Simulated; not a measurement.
Run report: C$_{2}$H$_{7}$NS, nudged elastic band (part 2 of 2)

C$_{2}$H$_{7}$NS; RKS CAM-B3LYP-D4/def2-SVP. It belongs to a series of runs on one base structure; here: band between the two ends.

Geometry of the input (Å):
```
C  -0.5948  1.4638  0.1124
N  -0.4630  0.0897  0.5369
C  0.5714  -0.6433  -0.1361
S  0.7340  -2.2731  0.6778
H  -1.4208  1.9439  0.6567
H  -0.7822  1.5931  -0.9754
H  0.3238  2.0227  0.3539
H  -1.3471  -0.4098  0.4718
H  1.5154  -0.0835  -0.0419
H  0.3954  -0.8065  -1.2200
H  1.1334  -2.9542  -0.4155
```

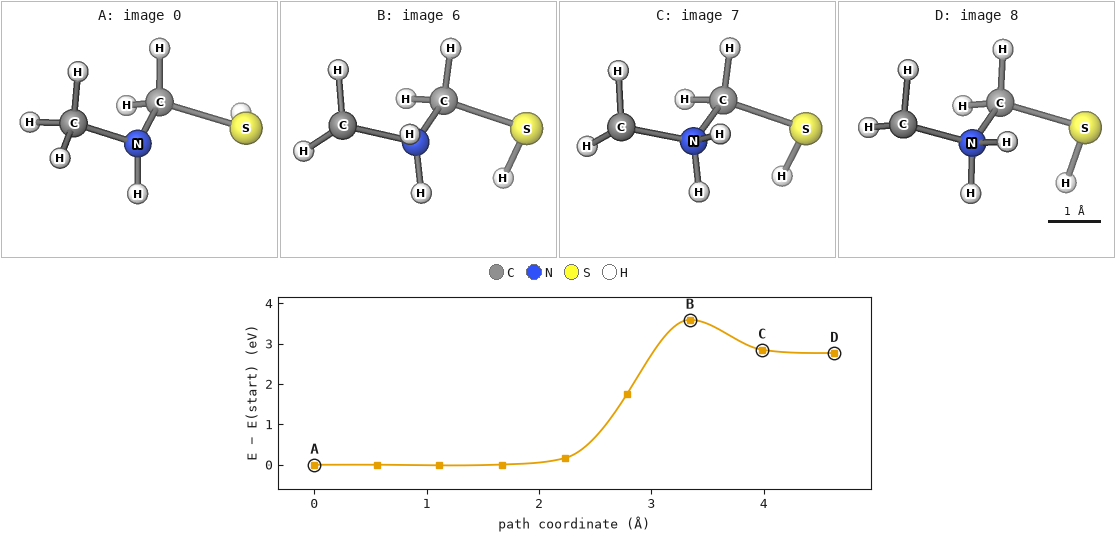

Images of the last band (counted from 0; ball-and-stick, seen at a tilt) above the energy along the path; the line is a cubic interpolation that uses the forces. The highest image is number 6, 3.592 eV above the start and 0.823 eV above the end (the climbing image); the end lies 2.768 eV above the start. The path is 4.63 Å long. The band converged in 16 iterations.

```
Total energy: -14501.74629309 eV, -532.9293466342 hartree
Atom 0 at    -0.750481     1.603100    -0.148950 Å, force     0.002277     0.031605     0.005125 eV/Å
Atom 1 at    -0.487287     0.153578     0.376185 Å, force    -0.008929    -0.032425     0.005020 eV/Å
Atom 2 at     0.760348    -0.516166     0.033992 Å, force    -0.005214    -0.002126    -0.000294 eV/Å
Atom 3 at     0.890271    -2.223875     0.633496 Å, force     0.006873    -0.002912     0.007378 eV/Å
Atom 4 at    -0.771201     0.941339     1.131002 Å, force     0.002553     0.010666    -0.008639 eV/Å
Atom 5 at    -1.183430     1.567573    -1.160123 Å, force    -0.003145    -0.003127     0.005169 eV/Å
Atom 6 at     0.243666     2.070970    -0.169750 Å, force    -0.001726    -0.005645    -0.002904 eV/Å
Atom 7 at    -1.312873    -0.428414     0.253325 Å, force     0.003330    -0.000568    -0.007547 eV/Å
Atom 8 at     1.587541     0.037642     0.497043 Å, force     0.002072    -0.001667    -0.001102 eV/Å
Atom 9 at     0.900951    -0.467853    -1.058594 Å, force     0.001696    -0.000552    -0.000465 eV/Å
Atom 10 at     0.187996    -2.794993    -0.366926 Å, force     0.000214     0.006751    -0.001741 eV/Å
Dipole moment:     0.133998    -0.558407    -0.171530 e Å
this run last wrote the band of iteration 16 to [file]
```

The last band as extended XYZ (Å, eV, eV/Å)
```
11
Properties=species:S:1:pos:R:3:forces:R:3 image=0 energy=-14505.33777
C    -0.5948    1.4638    0.1124    0.0017   0.0060  -0.0013
N    -0.4630    0.0897    0.5369   -0.0094   0.0066  -0.0035
C     0.5714   -0.6433   -0.1361    0.0005   0.0068  -0.0057
S     0.7340   -2.2731    0.6778    0.0057  -0.0067   0.0014
H    -1.4208    1.9439    0.6567   -0.0008  -0.0002  -0.0010
H    -0.7822    1.5931   -0.9754    0.0015  -0.0022   0.0003
H     0.3238    2.0227    0.3539    0.0000  -0.0050   0.0007
H    -1.3471   -0.4098    0.4718    0.0037  -0.0048   0.0034
H     1.5154   -0.0835   -0.0419    0.0004  -0.0047   0.0015
H     0.3954   -0.8065   -1.2200   -0.0001  -0.0005   0.0052
H     1.1334   -2.9542   -0.4155   -0.0032   0.0047  -0.0010
11
Properties=species:S:1:pos:R:3:forces:R:3 image=1 energy=-14505.33651
C    -0.6203    1.4378    0.0889   -0.0003  -0.0007  -0.0007
N    -0.4221    0.0864    0.5567    0.0011  -0.0001   0.0004
C     0.6606   -0.6031   -0.0882    0.0023   0.0006   0.0010
S     0.8990   -2.2610    0.6438    0.0041   0.0007  -0.0008
H    -1.4744    1.8930    0.6109   -0.0016  -0.0011  -0.0009
H    -0.8012    1.5259   -1.0046   -0.0005  -0.0017  -0.0007
H     0.2674    2.0488    0.3207   -0.0014   0.0006  -0.0009
H    -1.2753   -0.4646    0.5006    0.0017  -0.0013   0.0007
H     1.5848   -0.0232    0.0629    0.0015   0.0015   0.0022
H     0.5437   -0.7302   -1.1845    0.0034   0.0019   0.0010
H     0.7032   -2.9670   -0.4866   -0.0103  -0.0003  -0.0014
11
Properties=species:S:1:pos:R:3:forces:R:3 image=2 energy=-14505.35267
C    -0.6265    1.4071    0.0937   -0.0025  -0.0023  -0.0012
N    -0.3895    0.0539    0.5406    0.0012  -0.0024  -0.0022
C     0.7271   -0.5785   -0.1086    0.0040   0.0014   0.0012
S     1.0846   -2.2447    0.5289    0.0066   0.0004  -0.0045
H    -1.5335    1.8053    0.5707    0.0041  -0.0017   0.0047
H    -0.7428    1.5160   -1.0068   -0.0112  -0.0022   0.0012
H     0.2127    2.0553    0.3963   -0.0007  -0.0019  -0.0098
H    -1.2247   -0.5199    0.4546    0.0030  -0.0036  -0.0043
H     1.6338    0.0155    0.0884    0.0039   0.0001   0.0098
H     0.6366   -0.6480   -1.2125    0.0118   0.0073   0.0010
H     0.2878   -2.9191   -0.3247   -0.0203   0.0049   0.0042
11
Properties=species:S:1:pos:R:3:forces:R:3 image=3 energy=-14505.33212
C    -0.6572    1.3926    0.0685    0.0021   0.0020   0.0039
N    -0.3990    0.0396    0.5030    0.0063   0.0013   0.0333
C     0.7763   -0.5658   -0.0639   -0.0045  -0.0040  -0.0039
S     1.0328   -2.2732    0.5048    0.0128   0.0012  -0.0124
H    -1.3995    1.8637    0.7302   -0.0430   0.0159  -0.0395
H    -1.0183    1.4908   -0.9776    0.0489  -0.0176  -0.0170
H     0.2666    1.9871    0.1456    0.0007   0.0041   0.0452
H    -1.2115   -0.5581    0.3751    0.0051   0.0027   0.0263
H     1.6647   -0.0123    0.2815    0.0055  -0.0016  -0.0251
H     0.8186   -0.5640   -1.1727   -0.0339   0.0010  -0.0052
H     0.1920   -2.8574   -0.3737    0.0000  -0.0051  -0.0056
11
Properties=species:S:1:pos:R:3:forces:R:3 image=4 energy=-14505.17487
C    -0.6735    1.4011    0.0373    0.0400  -0.1178   0.1502
N    -0.4285    0.0196    0.3573   -0.0062  -0.0614   0.0591
C     0.8040   -0.5686   -0.0452    0.0387  -0.0457  -0.0487
S     0.9706   -2.2670    0.5767    0.1014  -0.0528  -0.0805
H    -1.1942    1.7804    0.9210   -0.4065   0.7919  -0.2191
H    -1.2443    1.5801   -0.9014   -0.0229  -0.0080   0.2237
H     0.2667    1.9661   -0.0688    0.0401  -0.1349   0.1403
H    -1.2455   -0.5629    0.2174    0.0888  -0.1563  -0.0677
H     1.6291   -0.0069    0.4254    0.0553  -0.0596  -0.0835
H     0.9939   -0.5643   -1.1370    0.0722  -0.0998  -0.0631
H     0.1870   -2.8347   -0.3621   -0.0008  -0.0555  -0.0106
11
Properties=species:S:1:pos:R:3:forces:R:3 image=5 energy=-14503.57907
C    -0.6889    1.4613   -0.0450    0.5503  -1.1342   0.8957
N    -0.4381    0.0519    0.3205    0.3836  -0.8517  -0.4585
C     0.7873   -0.5458   -0.0124    0.2148  -0.2609  -0.3754
S     0.9142   -2.2369    0.6219    0.1623  -0.1225  -0.1205
H    -0.9806    1.3531    1.0359   -1.7124   3.3718  -0.7880
H    -1.2278    1.5863   -1.0264   -0.3359   0.1852   1.1057
H     0.2439    2.0418   -0.1378    0.0213  -0.2349   0.2819
H    -1.2927   -0.4817    0.2444    0.1583  -0.4295  -0.1007
H     1.5968    0.0238    0.4806    0.0742  -0.1433  -0.1186
H     0.9619   -0.5063   -1.0985    0.5026  -0.3091  -0.3216
H     0.1895   -2.8046   -0.3624   -0.0190  -0.0709   0.0000
11
Properties=species:S:1:pos:R:3:forces:R:3 image=6 energy=-14501.74618
C    -0.7505    1.6031   -0.1489    0.0023   0.0316   0.0051
N    -0.4873    0.1536    0.3762   -0.0089  -0.0324   0.0050
C     0.7603   -0.5162    0.0340   -0.0052  -0.0021  -0.0003
S     0.8903   -2.2239    0.6335    0.0069  -0.0029   0.0074
H    -0.7712    0.9413    1.1310    0.0026   0.0107  -0.0086
H    -1.1834    1.5676   -1.1601   -0.0031  -0.0031   0.0052
H     0.2437    2.0710   -0.1698   -0.0017  -0.0056  -0.0029
H    -1.3129   -0.4284    0.2533    0.0033  -0.0006  -0.0075
H     1.5875    0.0376    0.4970    0.0021  -0.0017  -0.0011
H     0.9010   -0.4679   -1.0586    0.0017  -0.0006  -0.0005
H     0.1880   -2.7950   -0.3669    0.0002   0.0068  -0.0017
11
Properties=species:S:1:pos:R:3:forces:R:3 image=7 energy=-14502.48636
C    -0.7998    1.6360   -0.2284   -0.0476   0.0455  -0.0972
N    -0.5230    0.2797    0.3878   -0.0380   0.1195   0.0099
C     0.7270   -0.4661    0.0249   -0.0396   0.0491   0.0018
S     0.8527   -2.1683    0.6550   -0.0536   0.0570   0.0389
H    -0.5454    0.5079    1.3811    0.2156  -0.4442   0.2406
H    -1.0572    1.4525   -1.2841    0.1554  -0.1182  -0.1444
H     0.1814    2.1452   -0.1895   -0.0560   0.0740  -0.0148
H    -1.3277   -0.3379    0.2464   -0.0227   0.1003  -0.0327
H     1.5720    0.0937    0.4443   -0.0236   0.0493  -0.0253
H     0.8109   -0.4361   -1.0683   -0.0741   0.0327   0.0061
H     0.1746   -2.7637   -0.3486   -0.0159   0.0350   0.0171
11
Properties=species:S:1:pos:R:3:forces:R:3 image=8 energy=-14502.56932
C    -0.8062    1.6385   -0.1910    0.0033   0.0012  -0.0011
N    -0.5346    0.2552    0.3527    0.0046   0.0005  -0.0081
C     0.7038   -0.4571   -0.0778   -0.0065  -0.0026   0.0114
S     0.9575   -2.0813    0.6982    0.0087   0.0068   0.0036
H    -0.5358    0.3028    1.3762    0.0013   0.0002   0.0011
H    -0.8012    1.5042   -1.2897   -0.0013   0.0019   0.0018
H     0.0995    2.2173    0.0726   -0.0019  -0.0006  -0.0007
H    -1.3445   -0.3304    0.1302    0.0005  -0.0005   0.0006
H     1.5499    0.1804    0.2068   -0.0030  -0.0016   0.0002
H     0.6778   -0.5204   -1.1720   -0.0006   0.0002  -0.0030
H     0.0993   -2.7662   -0.0855   -0.0051  -0.0055  -0.0058
```

Results in brief

| quantity | value |
| --- | --- |
| outcome | converged |
| highest image above the start | 3.592 eV |
| highest image above the end | 0.823 eV |
| wall time | 3.2 min (CPU time 6.1 min) |
| peak memory | 0.25 GiB |

Remarks

Whether the highest image is a saddle point, and of what order, was not checked.

Hardware used: 2 threads of Intel Xeon Platinum 8488C (Sapphire Rapids). The host was shared, and the program was a development build.
